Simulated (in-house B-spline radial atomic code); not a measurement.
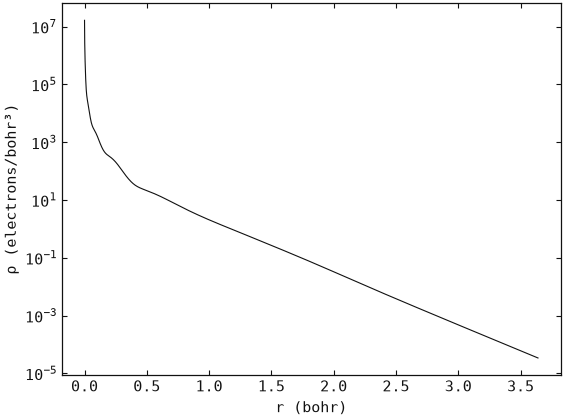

System: Hs⁷⁺ (Z = 108, 101 electrons), configuration [Rn] 5f14 6d1 (open shells shared over both j by 2j + 1). The calculation used an in-house B-spline radial code at this level: Dirac-Coulomb wB97X, spherical density, exact exchange averaged over the configuration, Fermi nucleus, basis-set limit.

The plot shows the electron density ρ(r) on a logarithmic scale.

Q: Read the plot.

Answer: The density falls from 1.7×10⁷ electrons/bohr³ at the inner end (r = 0.00018 bohr) to 0.001 at r = 2.82 bohr, a common measure of the size of an atom or ion. The highest occupied orbital, 6d5/2 (⟨r⟩ = 1.62 bohr, −85.9 eV), is also the most diffuse and sets the fall-off far out: over the last part drawn ln ρ falls by 4.1 per bohr, against 2√(−2ε) = 5.0 for the pure exponential. The steps in the slope mark the shells; the radial density has its minima at 0.014, 0.057, 0.16 and 0.44 bohr.

The run behind this took 6.8 s of wall time on one thread (processor not recorded).
